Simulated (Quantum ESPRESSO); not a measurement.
# Band extrema and thermoelectric coefficients of KMgBr3 (invented, perovskite type), part 4 of 6

Wanted: the gap, valleys, effective masses and constant-relaxation-time transport of KMgBr3 (invented, perovskite type).

Quantum ESPRESSO 7.5; DFT PBE, scalar-relativistic, plane waves, GBRV ultrasoft pseudopotentials.

So far, gap on the ground-state mesh (eV): step 2 (a first look on a coarse mesh) 2.65; step 3 (relaxing cell and atoms, occupations fixed, SCF threshold …) 2.66. The relaxed cell has a = 5.354 Å (conventional setting).

### 5. Bands over the whole zone

Transport needs the bands over the whole zone. They are solved at fixed density on 10×10×10 points, with empty bands.

File nscf.in:

```
&CONTROL
  verbosity = 'high'
  calculation = 'nscf'
  prefix      = 'x'
  outdir      = './tmp'
  pseudo_dir  = './pseudo'
/
&SYSTEM
  nbnd = 31
  ibrav       = 0
  nat         = 5
  ntyp        = 3
  ecutwfc     = 45.0
  ecutrho     = 270.0
  occupations = 'fixed'
/
&ELECTRONS
  diago_full_acc = .true.
  diago_thr_init = 1.0d-9
  conv_thr         = 1.0d-12
  mixing_beta      = 0.7
  electron_maxstep = 100
/
ATOMIC_SPECIES
 K      39.0983  K.upf
 Mg     24.3050  Mg.upf
 Br     79.9040  Br.upf
CELL_PARAMETERS angstrom
     5.354254915    0.000000000    0.000000000
     0.000000000    5.354254915    0.000000000
     0.000000000    0.000000000    5.354254915
ATOMIC_POSITIONS crystal
 K      0.000000000   0.000000000   0.000000000
 Mg     0.500000000   0.500000000   0.500000000
 Br     0.500000000   0.500000000   0.000000000
 Br     0.500000000   0.000000000   0.500000000
 Br     0.000000000   0.500000000   0.500000000
K_POINTS automatic
 10 10 10 0 0 0
```

Started as:

```bash
> OMP_NUM_THREADS=1 mpirun -n 4 pw.x -nk 4 -in nscf.in > nscf.out
```

Output:

```text
[banner, memory and clock lines left out]
Program PWSCF v.7.5

     Atomic positions and unit cell read from directory:
     ./tmp/x.save/

     Message from routine setup:
     using ibrav=0 with symmetry is DISCOURAGED, use correct ibrav instead

     G-vector sticks info

     bravais-lattice index     =            0
     lattice parameter (alat)  =      10.1181  a.u.
     unit-cell volume          =    1035.8425 (a.u.)^3
     number of atoms/cell      =            5
     number of atomic types    =            3
     number of electrons       =        40.00
     number of Kohn-Sham states=           31
     kinetic-energy cutoff     =      45.0000  Ry
     charge density cutoff     =     270.0000  Ry
     Exchange-correlation=  SLA  PW   PBX  PBC
                           (   1   4   3   4   0   0   0)

     celldm(1)=  10.118075  celldm(2)=   0.000000  celldm(3)=   0.000000
     celldm(4)=   0.000000  celldm(5)=   0.000000  celldm(6)=   0.000000

     crystal axes: (cart. coord. in units of alat)
               a(1) = (   1.000000   0.000000   0.000000 )
               a(2) = (   0.000000   1.000000   0.000000 )
               a(3) = (   0.000000   0.000000   1.000000 )

     reciprocal axes: (cart. coord. in units 2 pi/alat)
               b(1) = (  1.000000  0.000000  0.000000 )
               b(2) = (  0.000000  1.000000  0.000000 )
               b(3) = (  0.000000  0.000000  1.000000 )

     PseudoPot. # 1 for K  read from file:
     ./pseudo/K.upf
     Pseudo is Ultrasoft + core correction, Zval =  9.0
     Using radial grid of  841 points,  6 beta functions with:
                l(1) =   0
                l(2) =   0
                l(3) =   1
                l(4) =   1
                l(5) =   2
                l(6) =   2
     Q(r) pseudized with  6 coefficients,  rinner =    1.500   1.500   1.500
                                                       1.500   1.500

     PseudoPot. # 2 for Mg read from file:
     ./pseudo/Mg.upf
     Pseudo is Ultrasoft, Zval = 10.0
     Using radial grid of  821 points,  7 beta functions with:
                l(1) =   0
                l(2) =   0
                l(3) =   0
                l(4) =   1
                l(5) =   1
                l(6) =   2
                l(7) =   2
     Q(r) pseudized with  8 coefficients,  rinner =    1.200   1.200   1.200
                                                       1.200   1.200

     PseudoPot. # 3 for Br read from file:
     ./pseudo/Br.upf
     Pseudo is Ultrasoft + core correction, Zval =  7.0
     Using radial grid of  879 points,  6 beta functions with:
                l(1) =   0
                l(2) =   0
                l(3) =   1
                l(4) =   1
                l(5) =   2
                l(6) =   2
     Q(r) pseudized with  8 coefficients,  rinner =    1.100   1.100   1.100
                                                       1.100   1.100

     atomic species   valence    mass     pseudopotential
     K                 9.00    39.09830     K ( 1.00)
     Mg               10.00    24.30500     Mg( 1.00)
     Br                7.00    79.90400     Br( 1.00)

     48 Sym. Ops., with inversion, found

   Cartesian axes

     site n.     atom                  positions (alat units)
         1        K      tau(   1) = (   0.0000000   0.0000000   0.0000000  )
         2        Mg     tau(   2) = (   0.5000000   0.5000000   0.5000000  )
         3        Br     tau(   3) = (   0.5000000   0.5000000   0.0000000  )
         4        Br     tau(   4) = (   0.5000000   0.0000000   0.5000000  )
         5        Br     tau(   5) = (   0.0000000   0.5000000   0.5000000  )

   Crystallographic axes

     site n.     atom                  positions (cryst. coord.)
         1        K      tau(   1) = (  0.0000000  0.0000000  0.0000000  )
         2        Mg     tau(   2) = (  0.5000000  0.5000000  0.5000000  )
         3        Br     tau(   3) = (  0.5000000  0.5000000  0.0000000  )
         4        Br     tau(   4) = (  0.5000000  0.0000000  0.5000000  )
         5        Br     tau(   5) = (  0.0000000  0.5000000  0.5000000  )

     number of k points=    56
                       cart. coord. in units 2pi/alat
        k(    1) = (   0.0000000   0.0000000   0.0000000), wk =   0.0020000
        k(    2) = (   0.0000000   0.0000000   0.1000000), wk =   0.0120000
        k(    3) = (   0.0000000   0.0000000   0.2000000), wk =   0.0120000
        k(    4) = (   0.0000000   0.0000000   0.3000000), wk =   0.0120000
        k(    5) = (   0.0000000   0.0000000   0.4000000), wk =   0.0120000
        k(    6) = (   0.0000000   0.0000000  -0.5000000), wk =   0.0060000
        [...]

                       cryst. coord.
        k(    1) = (   0.0000000   0.0000000   0.0000000), wk =   0.0020000
        k(    2) = (   0.0000000   0.0000000   0.1000000), wk =   0.0120000
        k(    3) = (   0.0000000   0.0000000   0.2000000), wk =   0.0120000
        k(    4) = (   0.0000000   0.0000000   0.3000000), wk =   0.0120000
        k(    5) = (   0.0000000   0.0000000   0.4000000), wk =   0.0120000
        k(    6) = (   0.0000000   0.0000000  -0.5000000), wk =   0.0060000
        [...]

     Dense  grid:    77605 G-vectors     FFT dimensions: (  54,  54,  54)

     Smooth grid:    42211 G-vectors     FFT dimensions: (  45,  45,  45)

     Dynamical RAM for                 wfc:       2.50 MB

     Dynamical RAM for     wfc (w. buffer):       2.50 MB

     Dynamical RAM for           str. fact:       3.55 MB

     Dynamical RAM for           local pot:       0.00 MB

     Dynamical RAM for          nlocal pot:       7.33 MB

     Dynamical RAM for                qrad:       5.28 MB

     Dynamical RAM for          rho,v,vnew:       7.16 MB

     Dynamical RAM for           G-vectors:       4.76 MB

     Dynamical RAM for          h,s,v(r/c):       0.18 MB

     Dynamical RAM for          <psi|beta>:       0.04 MB

     Dynamical RAM for                 psi:       5.00 MB

     Dynamical RAM for                hpsi:       5.00 MB

     Dynamical RAM for                spsi:       5.00 MB

     Dynamical RAM for      wfcinit/wfcrot:       5.02 MB

     Dynamical RAM for           addusdens:      62.46 MB

     The potential is recalculated from file :
     ./tmp/x.save/charge-density

     Starting wfcs are   25 randomized atomic wfcs +    6 random wfcs

     Band Structure Calculation
     Davidson diagonalization with overlap

     Computing kpt #:     1  of    14 on this pool

     Computing kpt #:     2  of    14 on this pool

     Computing kpt #:     3  of    14 on this pool

     Computing kpt #:     4  of    14 on this pool

     Computing kpt #:     5  of    14 on this pool

     Computing kpt #:     6  of    14 on this pool

     Computing kpt #:     7  of    14 on this pool

     Computing kpt #:     8  of    14 on this pool

     Computing kpt #:     9  of    14 on this pool

     Computing kpt #:    10  of    14 on this pool

     Computing kpt #:    11  of    14 on this pool

     Computing kpt #:    12  of    14 on this pool

     Computing kpt #:    13  of    14 on this pool

     Computing kpt #:    14  of    14 on this pool

     ethr =  1.00E-09,  avg # of iterations = 64.8

     End of band structure calculation

          k = 0.0000 0.0000 0.0000 (  5257 PWs)   bands (ev):

   -72.7228 -39.4850 -39.4850 -39.4850 -26.4681 -11.3460 -10.6397 -10.6397
    -9.9305  -9.9305  -9.9305  -0.6190  -0.6190  -0.6190   1.5927   1.5927
     1.5927   1.8869   1.8869   1.8869   5.0241   6.6680   8.5445   8.5445
     8.9397   8.9397   8.9397  11.8227  11.8227  11.8227  13.6273

          k = 0.0000 0.0000 0.1000 (  5277 PWs)   bands (ev):

   -72.7228 -39.4850 -39.4850 -39.4850 -26.4681 -11.3332 -10.6572 -10.6392
    -9.9303  -9.9303  -9.9263  -0.6056  -0.5995  -0.5995   1.5672   1.5672
     1.5696   1.7545   1.8619   1.8619   5.2091   6.7867   8.6020   8.6559
     8.9840   9.0535   9.0535  11.6917  11.8767  11.8767  13.2125

          k = 0.0000 0.0000 0.2000 (  5258 PWs)   bands (ev):

   -72.7228 -39.4850 -39.4850 -39.4850 -26.4680 -11.2969 -10.7052 -10.6377
    -9.9298  -9.9298  -9.9160  -0.5628  -0.5454  -0.5454   1.4407   1.4841
     1.4841   1.5107   1.8119   1.8119   5.6829   7.1212   8.7564   8.9662
     9.1159   9.3765   9.3765  11.3539  12.0261  12.0261  12.4740

          k = 0.0000 0.0000 0.3000 (  5262 PWs)   bands (ev):

   -72.7228 -39.4850 -39.4850 -39.4850 -26.4680 -11.2433 -10.7720 -10.6360
    -9.9293  -9.9293  -9.9047  -0.4887  -0.4708  -0.4708   1.0849   1.3550
     1.3550   1.4407   1.7732   1.7732   6.3054   7.6110   8.9338   9.3323
     9.4010   9.8607   9.8607  10.9155  11.5293  11.9502  12.1398

     [... levels at further points cut ...]
          k =-0.5000-0.5000-0.5000 (  5232 PWs)   bands (ev):

   -72.7228 -39.4850 -39.4850 -39.4850 -26.4675 -10.8538 -10.8538 -10.8538
    -9.9387  -9.9387  -9.9387  -2.3009   0.1537   0.1537   0.1537   1.2828
     1.2828   2.3594   2.3594   2.3594   7.7029   8.0115   8.0115   8.0115
    10.5730  10.5730  10.5730  11.2486  11.2486  11.7449  12.3692

     highest occupied, lowest unoccupied level (ev):     2.3594    5.0241

     XML data file, pseudopotentials, collected wavefunctions
```

Run time: 61 s. Hardware: 4 MPI ranks of Intel Xeon Platinum 8488C (Sapphire Rapids), shared host; peak memory 0.13 GiB.

This step gave:

- gap on the band mesh: 2.665 eV

### 6. Bands along a path

The levels are followed along a path through the zone.

A path through the symmetry points, for the eye.

bands.in, as its differences from nscf.in of step 5:

```diff
@@ -2,3 +2,3 @@
   verbosity = 'high'
-  calculation = 'nscf'
+  calculation = 'bands'
   prefix      = 'x'
@@ -37,3 +37,12 @@
  Br     0.000000000   0.500000000   0.500000000
-K_POINTS automatic
- 10 10 10 0 0 0
+K_POINTS crystal
+ 50
+   0.000000000  0.000000000  0.000000000 1
+   0.000000000  0.062500000  0.000000000 1
+   0.000000000  0.125000000  0.000000000 1
+   0.000000000  0.187500000  0.000000000 1
+   0.000000000  0.250000000  0.000000000 1
+   0.000000000  0.312500000  0.000000000 1
+   0.000000000  0.375000000  0.000000000 1
+   0.000000000  0.437500000  0.000000000 1
+      [... 42 more points cut here ...]
```

Started as:

```bash
> OMP_NUM_THREADS=1 mpirun -n 4 pw.x -nk 4 -in bands.in > bands.out
```

Output:

```text
[banner, memory and clock lines left out]
Program PWSCF v.7.5

     Atomic positions and unit cell read from directory:
     ./tmp/x.save/

     Message from routine setup:
     using ibrav=0 with symmetry is DISCOURAGED, use correct ibrav instead

     G-vector sticks info

     bravais-lattice index     =            0
     lattice parameter (alat)  =      10.1181  a.u.
     unit-cell volume          =    1035.8425 (a.u.)^3
     number of atoms/cell      =            5
     number of atomic types    =            3
     number of electrons       =        40.00
     number of Kohn-Sham states=           31
     kinetic-energy cutoff     =      45.0000  Ry
     charge density cutoff     =     270.0000  Ry
     Exchange-correlation=  SLA  PW   PBX  PBC
                           (   1   4   3   4   0   0   0)

     celldm(1)=  10.118075  celldm(2)=   0.000000  celldm(3)=   0.000000
     celldm(4)=   0.000000  celldm(5)=   0.000000  celldm(6)=   0.000000

     crystal axes: (cart. coord. in units of alat)
               a(1) = (   1.000000   0.000000   0.000000 )
               a(2) = (   0.000000   1.000000   0.000000 )
               a(3) = (   0.000000   0.000000   1.000000 )

     reciprocal axes: (cart. coord. in units 2 pi/alat)
               b(1) = (  1.000000  0.000000  0.000000 )
               b(2) = (  0.000000  1.000000  0.000000 )
               b(3) = (  0.000000  0.000000  1.000000 )

     PseudoPot. # 1 for K  read from file:
     ./pseudo/K.upf
     Pseudo is Ultrasoft + core correction, Zval =  9.0
     Using radial grid of  841 points,  6 beta functions with:
                l(1) =   0
                l(2) =   0
                l(3) =   1
                l(4) =   1
                l(5) =   2
                l(6) =   2
     Q(r) pseudized with  6 coefficients,  rinner =    1.500   1.500   1.500
                                                       1.500   1.500

     PseudoPot. # 2 for Mg read from file:
     ./pseudo/Mg.upf
     Pseudo is Ultrasoft, Zval = 10.0
     Using radial grid of  821 points,  7 beta functions with:
                l(1) =   0
                l(2) =   0
                l(3) =   0
                l(4) =   1
                l(5) =   1
                l(6) =   2
                l(7) =   2
     Q(r) pseudized with  8 coefficients,  rinner =    1.200   1.200   1.200
                                                       1.200   1.200

     PseudoPot. # 3 for Br read from file:
     ./pseudo/Br.upf
     Pseudo is Ultrasoft + core correction, Zval =  7.0
     Using radial grid of  879 points,  6 beta functions with:
                l(1) =   0
                l(2) =   0
                l(3) =   1
                l(4) =   1
                l(5) =   2
                l(6) =   2
     Q(r) pseudized with  8 coefficients,  rinner =    1.100   1.100   1.100
                                                       1.100   1.100

     atomic species   valence    mass     pseudopotential
     K                 9.00    39.09830     K ( 1.00)
     Mg               10.00    24.30500     Mg( 1.00)
     Br                7.00    79.90400     Br( 1.00)

     48 Sym. Ops., with inversion, found

   Cartesian axes

     site n.     atom                  positions (alat units)
         1        K      tau(   1) = (   0.0000000   0.0000000   0.0000000  )
         2        Mg     tau(   2) = (   0.5000000   0.5000000   0.5000000  )
         3        Br     tau(   3) = (   0.5000000   0.5000000   0.0000000  )
         4        Br     tau(   4) = (   0.5000000   0.0000000   0.5000000  )
         5        Br     tau(   5) = (   0.0000000   0.5000000   0.5000000  )

   Crystallographic axes

     site n.     atom                  positions (cryst. coord.)
         1        K      tau(   1) = (  0.0000000  0.0000000  0.0000000  )
         2        Mg     tau(   2) = (  0.5000000  0.5000000  0.5000000  )
         3        Br     tau(   3) = (  0.5000000  0.5000000  0.0000000  )
         4        Br     tau(   4) = (  0.5000000  0.0000000  0.5000000  )
         5        Br     tau(   5) = (  0.0000000  0.5000000  0.5000000  )

     number of k points=    50
                       cart. coord. in units 2pi/alat
        k(    1) = (   0.0000000   0.0000000   0.0000000), wk =   0.0400000
        k(    2) = (   0.0000000   0.0625000   0.0000000), wk =   0.0400000
        k(    3) = (   0.0000000   0.1250000   0.0000000), wk =   0.0400000
        k(    4) = (   0.0000000   0.1875000   0.0000000), wk =   0.0400000
        k(    5) = (   0.0000000   0.2500000   0.0000000), wk =   0.0400000
        k(    6) = (   0.0000000   0.3125000   0.0000000), wk =   0.0400000
        [...]

                       cryst. coord.
        k(    1) = (   0.0000000   0.0000000   0.0000000), wk =   0.0400000
        k(    2) = (   0.0000000   0.0625000   0.0000000), wk =   0.0400000
        k(    3) = (   0.0000000   0.1250000   0.0000000), wk =   0.0400000
        k(    4) = (   0.0000000   0.1875000   0.0000000), wk =   0.0400000
        k(    5) = (   0.0000000   0.2500000   0.0000000), wk =   0.0400000
        k(    6) = (   0.0000000   0.3125000   0.0000000), wk =   0.0400000
        [...]

     Dense  grid:    77605 G-vectors     FFT dimensions: (  54,  54,  54)

     Smooth grid:    42211 G-vectors     FFT dimensions: (  45,  45,  45)

     Dynamical RAM for                 wfc:       2.50 MB

     Dynamical RAM for     wfc (w. buffer):       2.50 MB

     Dynamical RAM for           str. fact:       3.55 MB

     Dynamical RAM for           local pot:       0.00 MB

     Dynamical RAM for          nlocal pot:       7.33 MB

     Dynamical RAM for                qrad:       5.28 MB

     Dynamical RAM for          rho,v,vnew:       7.16 MB

     Dynamical RAM for           G-vectors:       4.76 MB

     Dynamical RAM for          h,s,v(r/c):       0.18 MB

     Dynamical RAM for          <psi|beta>:       0.04 MB

     Dynamical RAM for                 psi:       5.00 MB

     Dynamical RAM for                hpsi:       5.00 MB

     Dynamical RAM for                spsi:       5.00 MB

     Dynamical RAM for      wfcinit/wfcrot:       5.02 MB

     Dynamical RAM for           addusdens:      62.46 MB

     The potential is recalculated from file :
     ./tmp/x.save/charge-density

     Starting wfcs are   25 randomized atomic wfcs +    6 random wfcs

     Band Structure Calculation
     Davidson diagonalization with overlap

     Computing kpt #:     1  of    13 on this pool

     Computing kpt #:     2  of    13 on this pool

     Computing kpt #:     3  of    13 on this pool

     Computing kpt #:     4  of    13 on this pool

     Computing kpt #:     5  of    13 on this pool

     Computing kpt #:     6  of    13 on this pool

     Computing kpt #:     7  of    13 on this pool

     Computing kpt #:     8  of    13 on this pool

     Computing kpt #:     9  of    13 on this pool

     Computing kpt #:    10  of    13 on this pool

     Computing kpt #:    11  of    13 on this pool

     Computing kpt #:    12  of    13 on this pool

     Computing kpt #:    13  of    13 on this pool

     ethr =  1.00E-09,  avg # of iterations = 66.5

     End of band structure calculation

          k = 0.0000 0.0000 0.0000 (  5257 PWs)   bands (ev):

   -72.7228 -39.4850 -39.4850 -39.4850 -26.4681 -11.3460 -10.6397 -10.6397
    -9.9305  -9.9305  -9.9305  -0.6190  -0.6190  -0.6190   1.5927   1.5927
     1.5927   1.8869   1.8869   1.8869   5.0241   6.6680   8.5445   8.5445
     8.9397   8.9397   8.9397  11.8227  11.8227  11.8227  13.6273

          k = 0.0000 0.0625 0.0000 (  5277 PWs)   bands (ev):

   -72.7228 -39.4850 -39.4850 -39.4850 -26.4681 -11.3409 -10.6466 -10.6395
    -9.9304  -9.9304  -9.9288  -0.6138  -0.6113  -0.6113   1.5830   1.5830
     1.5834   1.8330   1.8765   1.8765   5.0985   6.7148   8.5673   8.5885
     8.9570   8.9845   8.9845  11.7703  11.8439  11.8439  13.4336

          k = 0.0000 0.1250 0.0000 (  5285 PWs)   bands (ev):

   -72.7228 -39.4850 -39.4850 -39.4850 -26.4681 -11.3262 -10.6667 -10.6389
    -9.9302  -9.9302  -9.9242  -0.5978  -0.5888  -0.5888   1.5522   1.5522
     1.5574   1.6873   1.8499   1.8499   5.3061   6.8518   8.6332   8.7168
     9.0088   9.1161   9.1161  11.6226  11.9063  11.9063  13.0446

          k = 0.0000 0.1875 0.0000 (  5273 PWs)   bands (ev):

   -72.7228 -39.4850 -39.4850 -39.4850 -26.4681 -11.3026 -10.6979 -10.6380
    -9.9299  -9.9299  -9.9175  -0.5699  -0.5537  -0.5537   1.4848   1.4978
     1.4978   1.5192   1.8180   1.8180   5.6128   7.0693   8.7336   8.9186
     9.0947   9.3261   9.3261  11.4038  12.0037  12.0037  12.5762

     [... levels at further points cut ...]
          k = 0.5000 0.5000 0.0000 (  5280 PWs)   bands (ev):

   -72.7228 -39.4851 -39.4851 -39.4850 -26.4677 -10.8885 -10.8843 -10.8843
    -9.9269  -9.9085  -9.9085  -1.4170  -0.0426   0.0179   1.0886   1.0886
     1.1564   1.1564   1.2694   2.3404   9.1294   9.1339   9.1339   9.3322
    10.2545  10.3677  10.4299  10.4299  10.6683  11.0862  11.0862

     XML data file, pseudopotentials, collected wavefunctions
```

The job ended after 44 s (4 MPI ranks; peak memory 0.13 GiB).

Electronic bands along the path, in eV, zero at the Fermi or highest occupied level of the dense run; v1 is the highest filled band, c1 the lowest empty one:

| point | v4 | v3 | v2 | v1 | c1 | c2 | c3 | c4 |
| --- | --- | --- | --- | --- | --- | --- | --- | --- |
| Γ | -0.77 | -0.47 | -0.47 | -0.47 | 2.67 | 4.31 | 6.18 | 6.18 |
| X | -1.17 | -0.99 | -0.61 | -0.61 | 4.87 | 6.29 | 6.32 | 7.53 |
| M | -1.20 | -1.20 | -1.09 | -0.02 | 6.77 | 6.78 | 6.78 | 6.97 |
| Γ | -0.77 | -0.47 | -0.47 | -0.47 | 2.67 | 4.31 | 6.18 | 6.18 |
| R | -1.08 | 0.00 | 0.00 | 0.00 | 5.34 | 5.65 | 5.65 | 5.65 |
| X | -1.17 | -0.99 | -0.61 | -0.61 | 4.87 | 6.29 | 6.32 | 7.53 |
| jump to R | -1.08 | 0.00 | 0.00 | 0.00 | 5.34 | 5.65 | 5.65 | 5.65 |
| M | -1.20 | -1.20 | -1.09 | -0.02 | 6.77 | 6.78 | 6.78 | 6.97 |

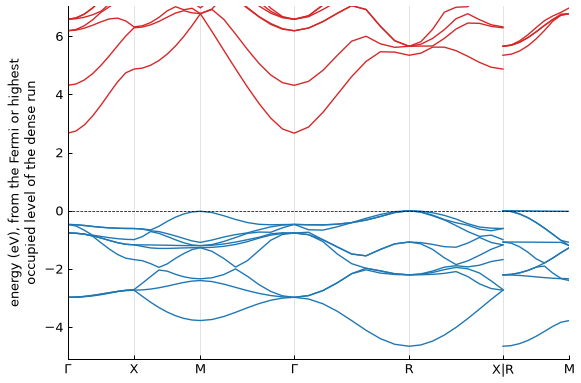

Electronic bands along the path; lines of filled and empty bands in two colours.

On this path the gap is indirect, 2.67 eV, with the valence top at R and the conduction bottom at Γ. The least direct gap is 3.14 eV.

(Continued in part 5 of 6.)

[Launcher and loader lines and one remark on files are left out of these logs.]

[Logs are printed without paths, hosts, clocks, repeated set-up lines and the standing remarks that a program may print on its own settings, such as how far it seeks lower states.]

[Hosts, paths, dates, database ids (printed as entryN), source tags and the programs' standing remarks are cut or masked in the printed files.]
